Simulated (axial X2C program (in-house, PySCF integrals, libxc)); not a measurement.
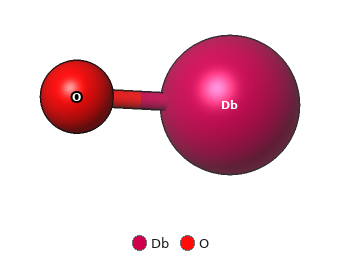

The molecule at the reference distance of 1.714 Å.

# Relativistic diatomic calculation, with input and output: DbO⁺

- system: DbO⁺, single determinant with Ω = 0.
- method: PBE0, two-component X2C with atomic mean-field Coulomb and Gaunt terms, Db dyall-cv3z, O dyall-av3z (cores contracted) (axial X2C program (in-house, PySCF integrals, libxc))

**The input**
```
{"zs": [105, 8], "q": 1, "bas": ["dyall-cv3z", "dyall-av3z"], "levels": ["PBE0", "HF", "PW91"], "cc": true, "r0": 1.93, "thr": -1.0, "nmax": 90, "npts": 10, "nst": 2, "ntry": 6}
```

The line is the task of a batch: nuclear charges, charge, bases, the levels to run, a first guess of the distance and further settings. This report covers PBE0 with spin-orbit coupling. The log is that of the reference distance 1.714 Å, started from orbitals converged before.

Launched within a batch (the task file carries these settings):
```bash
python <driver script> task.json out
```

**The program's output**
```
two-component X2C + atomic mean field  PBE0
basis functions 276  fitting functions 1237  grid points 5074
iter        total energy     max residual
   1     -39718.237543526     7.32e-05
   2     -39718.237543528     3.02e-06
converged
one-electron -54043.97663708  Coulomb 14754.61322603  exact exchange -156.60597414  xc functional -482.36672497  nuclear repulsion 259.34005669  atomic mean-field constant -49.24149006
```

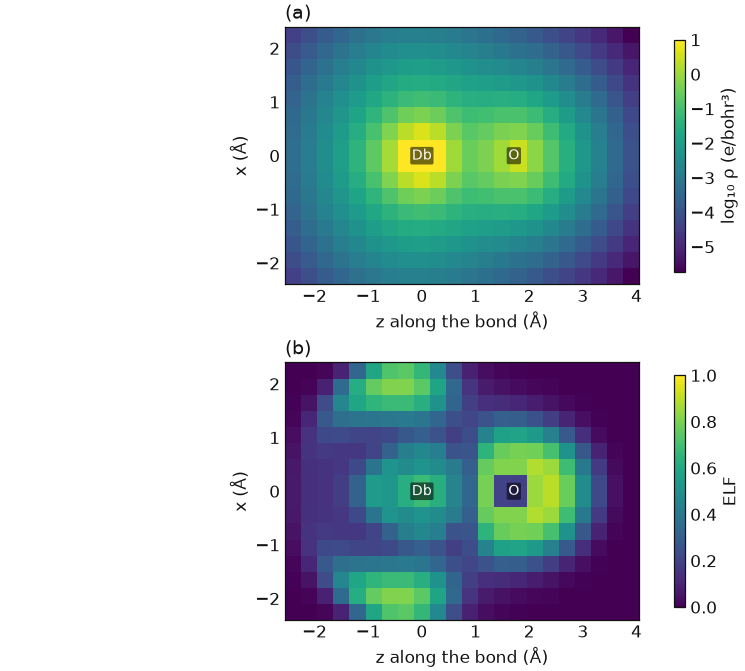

(a) electron density on a logarithmic scale; (b) electron localisation function, in a plane that holds the axis, at 1.71 Å, on points 0.3 Å apart (one half computed, the other mirrored); the structure near the nuclei is finer than these points.

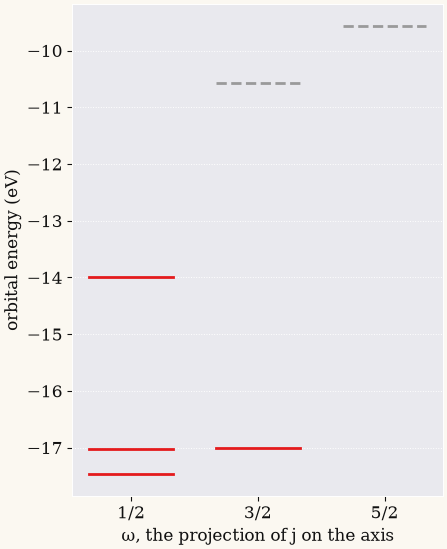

Orbital energies near the frontier at 1.71 Å, filled (solid) and empty (dashed); the Kramers partners at −ω are degenerate and not drawn. The highest filled spinor (1/2; 57 % Db s, 21 % Db d) lies at −13.99 eV, the lowest empty one (3/2; 96 % Db d) at −10.57 eV.

**Outcome**

- outcome: not converged in a step after the SCF shown
- hardware: 1 thread of Intel Xeon @ 2.60GHz (Ice Lake), 24 GiB of memory available, shared host
- wall time: 0.52 s
- peak memory: 0.69 GiB

**What went wrong**

The SCF whose log is shown converged, but a later step did not. The run therefore gave no full result.
